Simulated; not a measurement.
# Simulated STM of Al(211), part 2 of 3

Wanted: filled- and empty-state images of Al(211).

Plane-wave DFT, PBE, built-in PAW (the session's first sound run).

So far, work function, upper face (eV): step 2 (relaxation) 4.10.

## Step 3: Images and spectra

This step: plane-wave DFT, PBE, built-in PAW; Tersoff-Hamann images.

In the Tersoff-Hamann model the current follows the density of the states between the Fermi level and the bias, at the tip's place. That density is a faint tail, so the mesh is dense, empty bands are added and converged tightly, and narrow windows give the spectrum.

The input, input.yaml:

```yaml
crystal:
  lattice:
    - [2.86378246, 0.0, 0.0]
    - [0.0, 7.01480577, 0.0]
    - [0.0, 0.0, 25.2670278819]
  atoms:
    - { symbol: Al, position: [0.5, 0.0, 0.3364068002] }
    - { symbol: Al, position: [0.0, 0.66666667, 0.3691254402] }
    - { symbol: Al, position: [0.5, 0.33333333, 0.4018440801] }
    - { symbol: Al, position: [0.0, -0.0042995627, 0.4340118487] }
    - { symbol: Al, position: [0.5, 0.6592217498, 0.4671907565] }
    - { symbol: Al, position: [0.0, 0.3221932724, 0.5016686861] }
    - { symbol: Al, position: [0.5, -0.0120273872, 0.5314828837] }
    - { symbol: Al, position: [0.0, 0.6491655061, 0.5641355438] }
    - { symbol: Al, position: [0.5, 0.3125634998, 0.6037546956] }
    - { symbol: Al, position: [0.0, -0.0215057468, 0.6282135779] }
    - { symbol: Al, position: [0.5, 0.6512164216, 0.660337307] }
kpoints:
  mp_grid: { grid: [20, 10, 1] }
hamiltonian:
  xc: pbe
scf:
  occupations: { method: fermi_dirac, width: 0.05 }
  convergence: { dr2_threshold: 1.0e-09 }
  n_extra_bands: 23
efield:
  axis: 3
  dipole_correction: true
  ramp_position: 0.97
  ramp_width: 0.06
output:
  band_densities:
    - { e_range: [-0.05, 0] }
    - { e_range: [-0.4, 0] }
    - { e_range: [-1.2, 0] }
    - { e_range: [0, 0.05] }
    - { e_range: [0, 0.4] }
    - { e_range: [0, 1.2] }
    - { e_range: [-2.0, -1.8] }
    - { e_range: [-1.8, -1.6] }
    - { e_range: [-1.6, -1.4] }
    - { e_range: [-1.4, -1.2] }
    - { e_range: [-1.2, -1.0] }
    - { e_range: [-1.0, -0.8] }
    - { e_range: [-0.8, -0.6] }
    - { e_range: [-0.6, -0.4] }
    - { e_range: [-0.4, -0.2] }
    - { e_range: [-0.2, 0.0] }
    - { e_range: [0.0, 0.2] }
    - { e_range: [0.2, 0.4] }
    - { e_range: [0.4, 0.6] }
    - { e_range: [0.6, 0.8] }
    - { e_range: [0.8, 1.0] }
    - { e_range: [1.0, 1.2] }
    - { e_range: [1.2, 1.4] }
    - { e_range: [1.4, 1.6] }
    - { e_range: [1.6, 1.8] }
    - { e_range: [1.8, 2.0] }
  band_residual_tolerance: 0.0001
  dos: { projected: true, e_range: [-5, 4] }
  write_potential: true
  write_density: true
  volumetric_format: npy
```

Run with:

```console
$ dft run input.yaml --threads 2 --pin off --max-ram 3072MiB --backend cpu --events-out ev --progress --plain --runs-dir out
```

Numbers of over 12 decimals in the logs are rounded to 6 here.

The program printed:

```text
[...]
Crystal: 11 atoms, lattice volume = 507.586 Å³
Basis set: ecut = 420 eV, 9947 PW (Γ)
Bands: 40, of which v1, the nominal top of the filled ones, is band 17 counted from 1 (16 counted from 0)
Symmetry: 2 space group operations
[...]
k-points: 66 of 200 (time reversal used)
[...]
SCF iter   1: F=—  HF=-5910.128162 eV  |F-HF|=—  |Δ(HF+E_count)|=         —  Δρ=1.08e-3  dr2=1.31e-2  ethr=1.77e-3  p=-0.002 e·Å  D=-5.70e-4 V/Å  ΔV_dip=0.01 eV  dr2_dipole=8.19e-5  V_vac-E_F(+/−)=3.98/3.97 eV  ⟨swp⟩=8.2  Hψ=15185  notcnv=0  defer=580
[...]
SCF iter   8: F=-5910.128437 eV  HF=-5910.128437 eV  |F-HF|=5.07e-10  |Δ(HF+E_count)|=   3.51e-9  Δρ=1.14e-7  dr2=1.40e-10  ethr=3.03e-12  p=-0.000 e·Å  D=-1.49e-4 V/Å  ΔV_dip=0.00 eV  dr2_dipole=2.41e-12  V_vac-E_F(+/−)=4.08/4.08 eV  ⟨swp⟩=26.5  Hψ=22593  notcnv=0
SCF 1 converged in 8 iterations: F = -5910.128437 eV  dr2 = 1.40e-10
[...]
WARN: The output density's exchange-correlation potential varies sharply where the density is thin. Do not read a vacuum level from v_tot or v_xc, or from such a field of the output density. On a cell that repeats whose density bears no net charge and no dipole along the vacuum's axis use v_es (v_loc + v_h of the components); under efield.dipole_correction with no amplitude use v_es + v_field, which holds any externa [...]
SCF converged after 8 iterations
Free energy (F): -5910.128437 eV
[...]
Internal energy: -5910.082401 eV  (E = F + TS)
E sigma→0 (E₀):  -5910.105419 eV
Entropy (-TS):   -0.046036 eV (-4.185 meV/atom)
Fermi energy:    0.292369 eV
Dipole field:    D = -0.000148 V/Å  (p = -0.000415 e·Å, saw-weighted, corrected)
Work function:   Φ+ = 4.0793 eV   Φ− = 4.0755 eV
[...]
--- Band table (eV; the first three rows and the last of 66) ---
  k-point 0: bands = [... 13 lower, -1.2378, 0.5472, 0.6314, 1.1204, 1.2465, 1.3073, 2.1850, 2.3204, ... 19 higher]
  k-point 1: bands = [... 13 lower, -1.2775, 0.0067, 0.3568, 0.9908, 1.2385, 1.3175, 2.2865, 2.8206, ... 19 higher]
  k-point 2: bands = [... 13 lower, -1.1633, -0.9542, 0.1184, 0.2482, 1.0772, 1.6478, 2.0289, 2.6752, ... 19 higher]
  k-point 65: bands = [... 13 lower, -0.8374, -0.1288, 0.1462, 0.3519, 0.4014, 0.7842, 0.8563, 1.3846, ... 19 higher]
--- Band densities, each state counted as filled ---
  window                                       electrons  max residual (eV)  cut levels
  e_range: [-0.05, 0]                           0.320000             1.0e-5           0
  e_range: [-0.4, 0]                            1.740000             1.0e-5           0
  e_range: [-1.2, 0]                            5.350000             1.0e-5           0
  e_range: [0, 0.05]                            0.380000             1.9e-5           0
  e_range: [0, 0.4]                             2.410000             5.0e-5           0
  e_range: [0, 1.2]                             6.880000             5.0e-5           0
  e_range: [-2, -1.8]                           0.880000             5.4e-6           0
  e_range: [-1.8, -1.6]                         1.100000             5.8e-6           0
  e_range: [-1.6, -1.4]                         0.770000             5.6e-6           0
  e_range: [-1.4, -1.2]                         1.020000             5.0e-6           0
  e_range: [-1.2, -1]                           0.990000             4.8e-6           0
  e_range: [-1, -0.8]                           1.010000             5.6e-6           0
  e_range: [-0.8, -0.6]                         0.820000             4.9e-6           0
  e_range: [-0.6, -0.4]                         0.790000             6.0e-6           0
  e_range: [-0.4, -0.2]                         0.970000             6.2e-6           0
  e_range: [-0.2, 0]                            0.770000             1.0e-5           0
  e_range: [0, 0.2]                             1.270000             4.6e-5           0
  e_range: [0.2, 0.4]                           1.140000             5.0e-5           0
  e_range: [0.4, 0.6]                           0.880000             4.8e-5           0
  e_range: [0.6, 0.8]                           1.010000             3.2e-5           0
  e_range: [0.8, 1]                             1.090000             4.8e-5           0
  e_range: [1, 1.2]                             1.490000             3.3e-5           0
  e_range: [1.2, 1.4]                           1.170000             3.5e-5           0
  e_range: [1.4, 1.6]                           0.690000             2.7e-5           0
  e_range: [1.6, 1.8]                           1.030000             3.3e-5           0
  e_range: [1.8, 2]                             1.240000             3.0e-5           0
```

Run time: 35 s. Hardware: 2 threads of AMD EPYC 9R45, shared host; peak memory 1.7 GiB; 69 s of CPU time.

In the SCF lines HF is the Harris–Foulkes energy and dr2 the Hartree energy of the density residual, in eV; the loop may stop once dr2 is under the threshold and the program's other checks hold. Hψ counts applications of the Hamiltonian.

Numbers from this step:

| Item | Value |
| --- | --- |
| energy at zero smearing | -5910.1054 eV |
| work function, upper face | 4.079 eV |
| dipole along the normal | -4.15e-4 e·Å |
| decay constant at -0.05 V | 1.094 Å⁻¹ |
| decay constant at -0.4 V | 1.128 Å⁻¹ |
| decay constant at -1.2 V | 1.176 Å⁻¹ |
| decay constant at +0.05 V | 1.104 Å⁻¹ |
| decay constant at +0.4 V | 1.094 Å⁻¹ |
| decay constant at +1.2 V | 0.9833 Å⁻¹ |

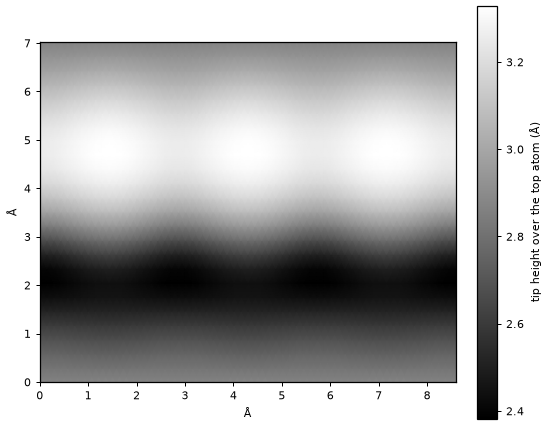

Tip height over the top atom over a1 and a2. Constant current at the density 1.223e-04 e/Å^3, sample bias +0.4 V. The cell is repeated, with its origin at the lower left corner.

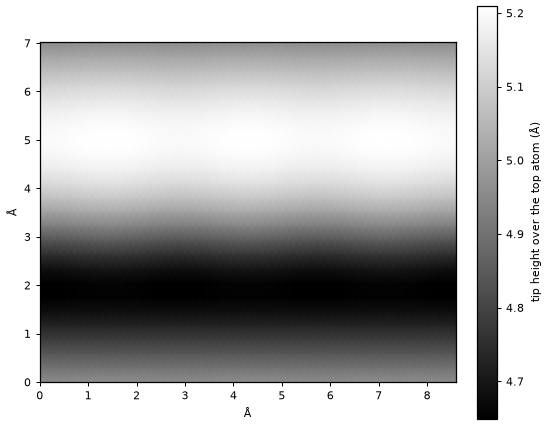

Tip height over the top atom over a1 and a2. Constant current at the density 1.543e-06 e/Å^3, sample bias +0.4 V. The cell is repeated, with its origin at the lower left corner.

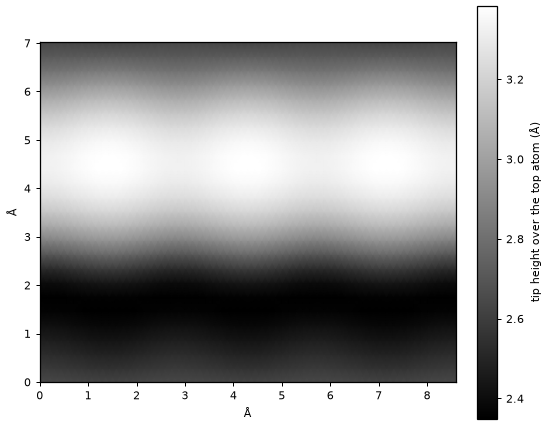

Tip height over the top atom over a1 and a2. Constant current at the density 5.440e-04 e/Å^3, sample bias +1.2 V. The cell is repeated, with its origin at the lower left corner.

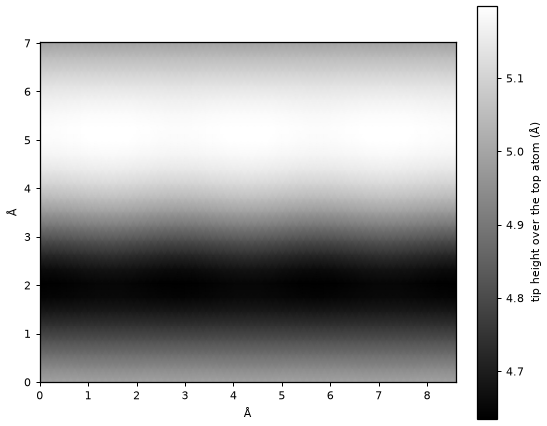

Tip height over the top atom over a1 and a2. Constant current at the density 2.632e-07 e/Å^3, sample bias -0.05 V. The cell is repeated, with its origin at the lower left corner.

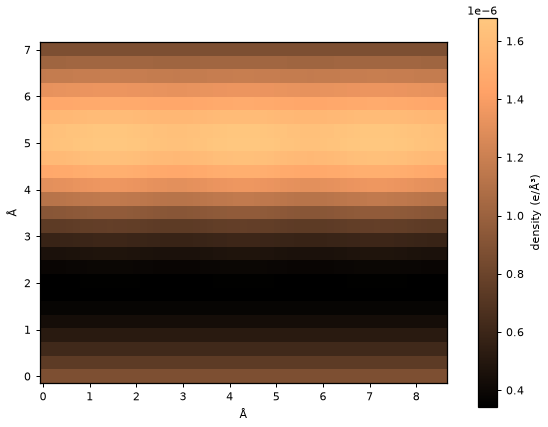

Density over a1 and a2. Constant height 5 Å over the top atom, sample bias -0.4 V. The cell is repeated, with its origin at the lower left corner.

Local density of states 4 A over the top atom against energy, zero at the Fermi level; values in e/(Å³ eV):

```
energy (eV)  mean over the cell  over Al (atom 11)
      -1.90              6.5e-6             1.3e-5
      -1.70              1.4e-5             3.1e-5
      -1.50              1.7e-5             3.8e-5
      -1.30              1.2e-5             2.6e-5
      -1.10              1.5e-5             3.3e-5
      -0.90              1.2e-5             2.6e-5
      -0.70              1.2e-5             2.3e-5
      -0.50              1.4e-5             2.9e-5
      -0.30              1.6e-5             3.3e-5
      -0.10              3.1e-5             5.7e-5
      -0.03              4.8e-5             8.3e-5
       0.03              5.0e-5             1.0e-4
       0.10              3.4e-5             6.3e-5
       0.30              3.6e-5             6.4e-5
       0.50              2.8e-5             5.4e-5
       0.70              5.9e-5             1.1e-4
       0.90              9.1e-5             1.8e-4
       1.10              1.4e-4             2.6e-4
       1.30              8.9e-5             1.7e-4
       1.50              2.7e-5             5.5e-5
       1.70              6.0e-5             1.1e-4
       1.90              1.2e-4             2.0e-4
```

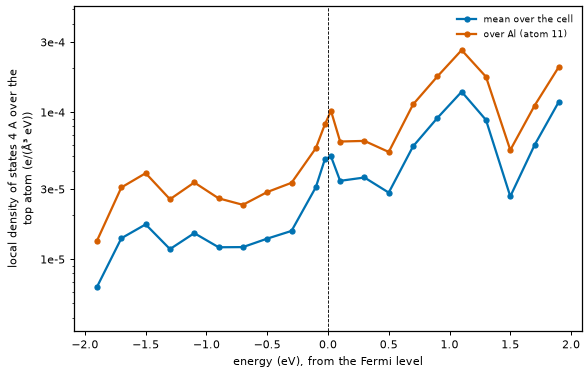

Local density of states 4 A over the top atom against energy.

States from -0.05 to 0 eV. Table of planar mean of the window's density by height over the top atom:

| height over the top atom (Å) | planar mean of the window's density (e/Å³) |
| --- | --- |
| 1.50 | 4.2e-4 |
| 1.75 | 2.7e-4 |
| 2.00 | 1.6e-4 |
| 2.25 | 9.9e-5 |
| 2.50 | 5.9e-5 |
| 2.75 | 3.5e-5 |
| 3.00 | 2.1e-5 |
| 3.25 | 1.2e-5 |
| 3.50 | 7.1e-6 |
| 3.75 | 4.1e-6 |
| 4.00 | 2.4e-6 |
| 4.25 | 1.4e-6 |
| 4.50 | 8.0e-7 |
| 4.75 | 4.6e-7 |
| 5.00 | 2.6e-7 |
| 5.25 | 1.5e-7 |
| 5.50 | 8.7e-8 |
| 5.75 | 5.0e-8 |
| 6.00 | 2.8e-8 |
| 6.25 | 1.6e-8 |
| 6.50 | 9.3e-9 |
| 6.75 | 5.3e-9 |
| 7.00 | 3.0e-9 |

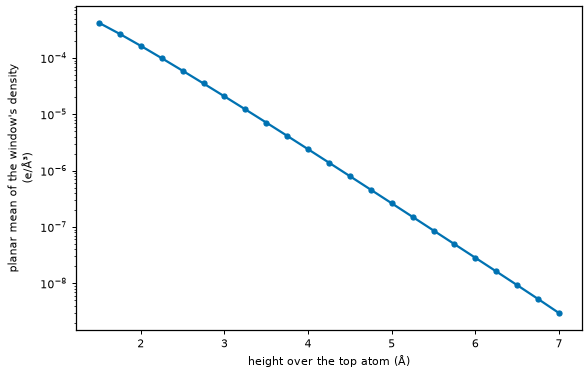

Planar mean of the window's density against height over the top atom.

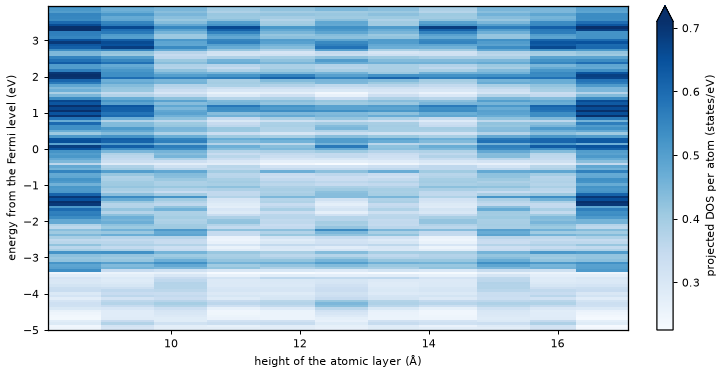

Projected DOS per atom over height of the atomic layer and energy from the Fermi level. Layers: Al Al Al Al Al Al Al Al Al Al Al from below.

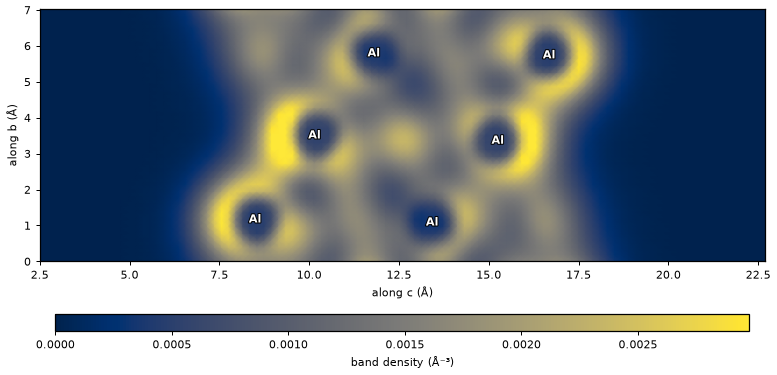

Band density in the cb plane at fractional x = 0.500, with atoms of Al within 0.2 Å of it. The map starts off the cell's origin, so that atoms lie inside it. The far vacuum is left out of the map.

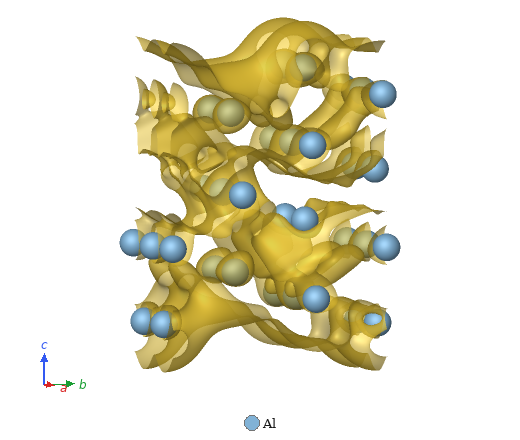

Surface of band density = 0.0013 Å⁻³, which holds about 70 % of the integral of its size. 2×1×1 cells are drawn.

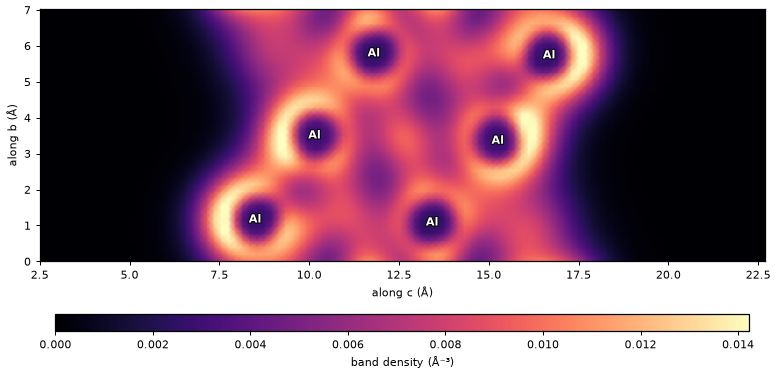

Band density in the cb plane at fractional x = 0.500, with atoms of Al within 0.2 Å of it. The map starts off the cell's origin, so that atoms lie inside it. The far vacuum is left out of the map.

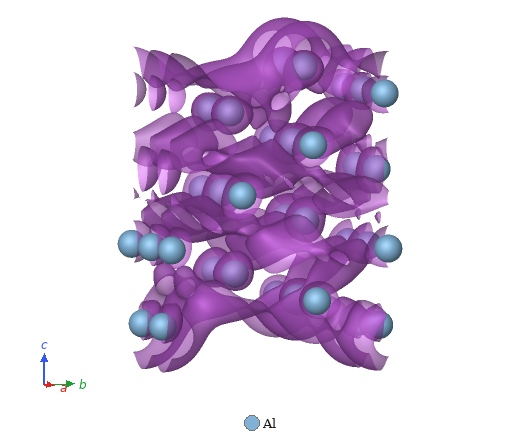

Surface of band density = 0.0077 Å⁻³, which holds about 70 % of the integral of its size. 2×1×1 cells are drawn.

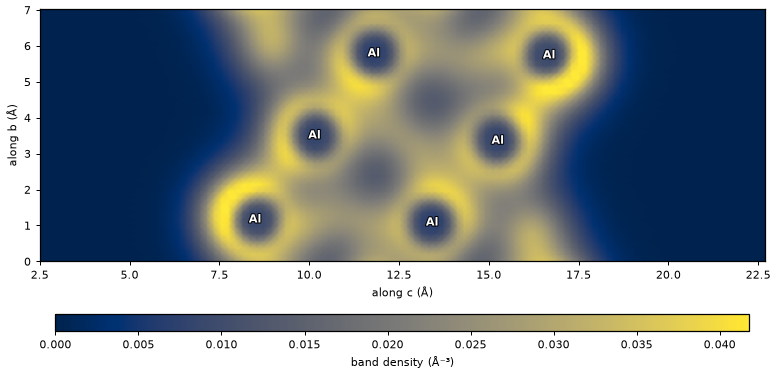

Band density in the cb plane at fractional x = 0.500, with atoms of Al within 0.2 Å of it. The map starts off the cell's origin, so that atoms lie inside it. The far vacuum is left out of the map.

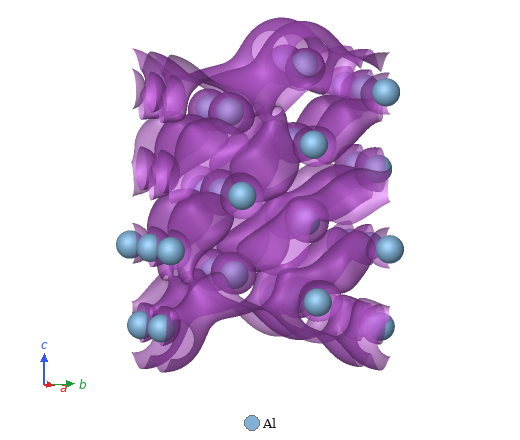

Surface of band density = 0.025 Å⁻³, which holds about 70 % of the integral of its size. 2×1×1 cells are drawn.

By hand: a state at energy E under a flat barrier decays with κ = 0.512 √(barrier in eV) Å⁻¹. For the window at +0.05 V the mean barrier is 4.08 − (+0.03) = 4.05 eV, so κ = 1.03 Å⁻¹ for states at the zone centre; the fit gives 1.10 Å⁻¹. It is larger, as for states with momentum along the surface, which decay faster.

Over the biases and setpoints the corrugation runs from 0.57 to 1.4 Å.

## Step 4: A changed input

A run with a changed input: it repeats the earlier run that gave the images with kpoints.mp_grid.grid from [20, 10, 1] to [5, 2, 1]; its output block differs too.

input.yaml, the sections that differ from step 3:

```yaml
kpoints:
  mp_grid: { grid: [5, 2, 1] }
output:
  band_densities: [{ e_range: [-0.4, 0] }, { e_range: [0, 0.4] }]
  write_potential: true
  write_density: true
  volumetric_format: npy
# crystal, hamiltonian, scf, efield: as in step 3
```

The program printed:

```text
[...]
Crystal: 11 atoms, lattice volume = 507.586 Å³
Basis set: ecut = 420 eV, 9947 PW (Γ)
Bands: 40, of which v1, the nominal top of the filled ones, is band 17 counted from 1 (16 counted from 0)
Symmetry: 2 space group operations
[...]
k-points: 6 of 10
[...]
SCF iter   1: F=—  HF=-5910.420419 eV  |F-HF|=—  |Δ(HF+E_count)|=         —  Δρ=2.14e-3  dr2=1.51e-1  ethr=1.77e-3  p=-0.002 e·Å  D=-5.70e-4 V/Å  ΔV_dip=0.01 eV  dr2_dipole=3.23e-9  V_vac-E_F(+/−)=3.84/3.83 eV  ⟨swp⟩=8.2  Hψ=1411  notcnv=0  defer=45
[...]
SCF iter   9: F=-5910.402989 eV  HF=-5910.402989 eV  |F-HF|=1.38e-10  |Δ(HF+E_count)|=   3.83e-9  Δρ=1.24e-7  dr2=2.13e-10  ethr=3.03e-12  p=-0.000 e·Å  D=-1.39e-4 V/Å  ΔV_dip=0.00 eV  dr2_dipole=1.66e-11  V_vac-E_F(+/−)=3.98/3.97 eV  ⟨swp⟩=22.2  Hψ=1671  notcnv=0
SCF 1 converged in 9 iterations: F = -5910.402989 eV  dr2 = 2.13e-10
[...]
SCF converged after 9 iterations
Free energy (F): -5910.402989 eV
[...]
Internal energy: -5910.368878 eV  (E = F + TS)
E sigma→0 (E₀):  -5910.385934 eV
Entropy (-TS):   -0.034111 eV (-3.101 meV/atom)
Fermi energy:    0.411546 eV
Dipole field:    D = -0.000135 V/Å  (p = -0.000379 e·Å, saw-weighted, corrected)
Work function:   Φ+ = 3.9752 eV   Φ− = 3.9718 eV
[...]
--- Band table (eV; the first three rows and the last of 6) ---
  k-point 0: bands = [... 13 lower, -1.2282, 0.5244, 0.6087, 1.0463, 1.2237, 1.2615, 2.1792, 2.3121, ... 19 higher]
  k-point 1: bands = [... 13 lower, -1.7694, -1.2339, -0.5696, -0.0410, 0.3541, 1.1757, 2.2488, 2.4876, ... 19 higher]
  k-point 2: bands = [... 13 lower, -0.5531, 0.5192, 1.1396, 1.2257, 1.4417, 1.7826, 1.8267, 1.9544, ... 19 higher]
  k-point 5: bands = [... 13 lower, -1.1459, -0.8709, -0.3459, -0.2297, 0.0688, 0.6459, 0.9594, 1.3194, ... 19 higher]
--- Band densities, each state counted as filled ---
  window                                       electrons  max residual (eV)  cut levels
  e_range: [-0.4, 0]                            1.000000             3.1e-6           0
  e_range: [0, 0.4]                             2.400000             8.3e-5           0
```

The job ended after 2.8 s (2 threads; peak memory 0.63 GiB; 5.3 s of CPU time).

```csv
quantity,this run,earlier run,difference
"work function, upper face (eV)",3.975,4.079,-0.10
dipole along the normal (e·Å),-3.79e-4,-4.15e-4,3.5e-5
decay constant at -0.4 V (Å⁻¹),1.085,1.128,-0.044
"corrugation at -0.4 V, setpoint from 3 Å (Å)",1.029,1.079,-0.050
decay constant at +0.4 V (Å⁻¹),1.067,1.094,-0.027
"corrugation at +0.4 V, setpoint from 3 Å (Å)",1.463,0.9517,0.51
```

What moves beyond 0.01 in its unit (for the dipole 0.5 % and 5e-5 e·Å, for corrugations under 0.1 Å a tenth of their size): corrugation at +0.4 V, setpoint from 3 Å (+0.512 Å), work function, upper face (-0.104 eV), corrugation at -0.4 V, setpoint from 3 Å (-0.0498 Å), decay constant at -0.4 V (-0.0439 Å⁻¹) and decay constant at +0.4 V (-0.0272 Å⁻¹).

The change shows in the results, which are not taken further.

(Part 2 of 3 ends here.)

[Logs are printed without paths, hosts, clocks, repeated set-up lines and the standing remarks that a program may print on its own settings, such as how far it seeks lower states.]

[Hosts, paths, dates, database ids (printed as entryN), source tags and the programs' standing remarks are cut or masked in the printed files.]
